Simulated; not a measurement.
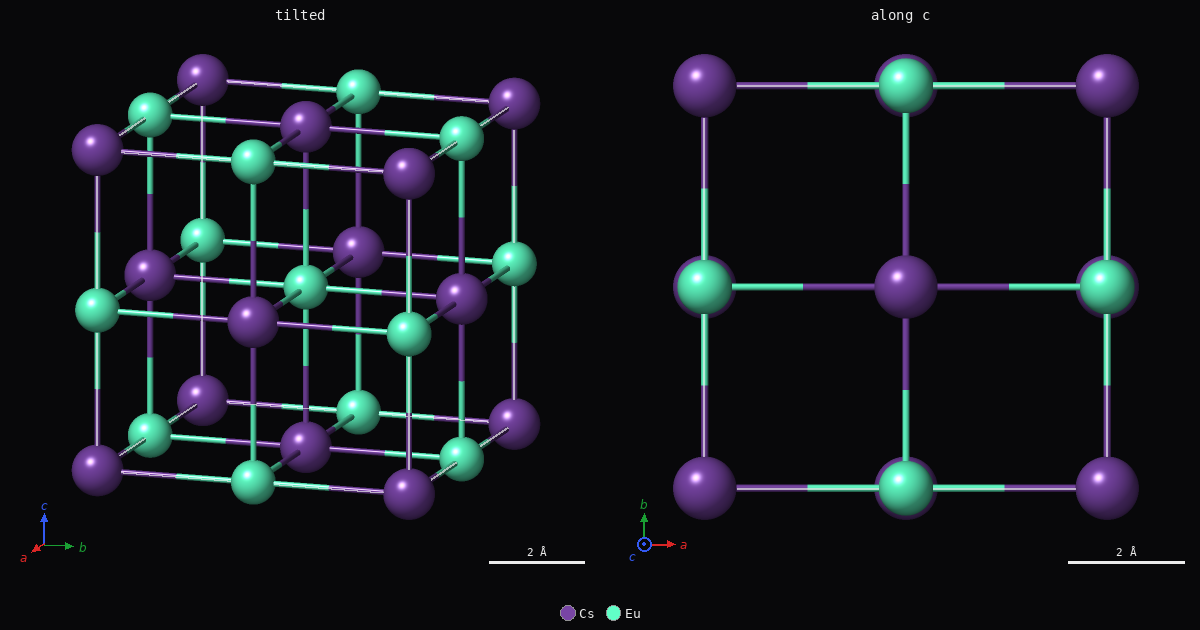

The image is a ball-and-stick drawing of a crystal, viewed slightly off an axis and along the c axis. Lines trace the edges of the conventional unit cell. Cell: a = 6.98 Å, b = 6.98 Å, c = 6.98 Å, α = 90.00°, β = 90.00°, γ = 90.00°.

Shown is a generated cell, made by putting these elements into a known structure type (the compound may or may not exist in this form), as it stood before any relaxation. A calculation with the program used it as input.

In words:

Answer. Formula: CsEu. The atoms follow space group Fm-3m (No. 225); the Bravais lattice is face-centred cubic. The prototype is rock salt (NaCl type). Counting shared atoms by their share gives 4 Cs, 4 Eu, or 8 atoms. Cs is coordinated by six Eu in an octahedral arrangement at about 3.5 Å. Each Eu is bonded to six Cs in an octahedral arrangement at about 3.5 Å. The bonds build a three-dimensional framework.

Results below were computed with an electronic-structure code, DFT, PAW plane waves, PBE; the settings were plane waves up to 420 eV, k-points about 0.32 Å⁻¹ apart, Gaussian smearing of 0.14 eV, collinear spins.

Which atoms carry magnetic moments in this run, and how do they order?

Answer. The state reached is antiferromagnetic. Sizes: Eu 7.2 μB; net moment 0.0 μB in the run's cell of 4 atoms.

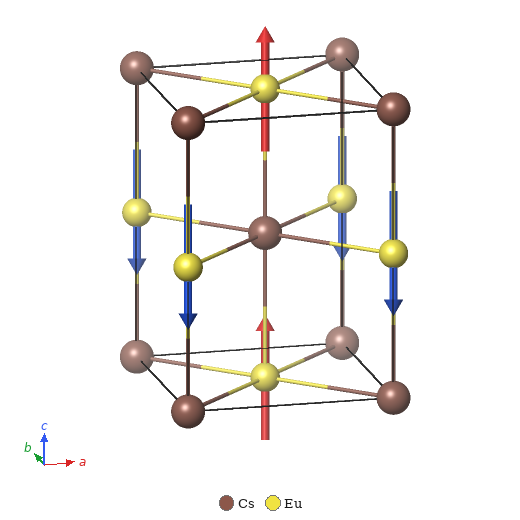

Site moments above 0.25 μB as arrows, small induced ones on non-metal atoms left out (red along the largest or up, blue against, purple across). The run's cell of 4 atoms is drawn in a reduced setting, so axes and origin can differ from the first picture.

Metal or not?

Answer. A metal: bands cross the Fermi level.

How charged are the atoms, by the Bader scheme?

Answer. Cs -0.26 e; Eu +0.26 e.

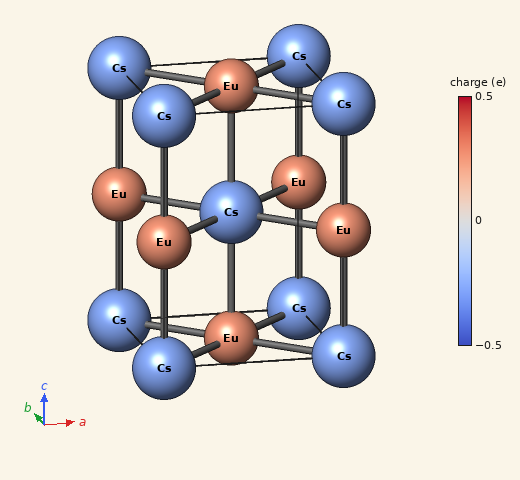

The atoms coloured by those charges. The run's cell of 4 atoms is drawn in a reduced setting, so axes and origin can differ from the first picture.

Do the forces and the stress vanish for this geometry?

Answer. No. All forces vanish to within 0.01 eV/Å. The pressure is 3.9 GPa, so the cell would expand.

Run time: the run behind this (4 atoms in its input) needed 2.2 min (wall time) on one thread (processor not recorded). The program was a development build.
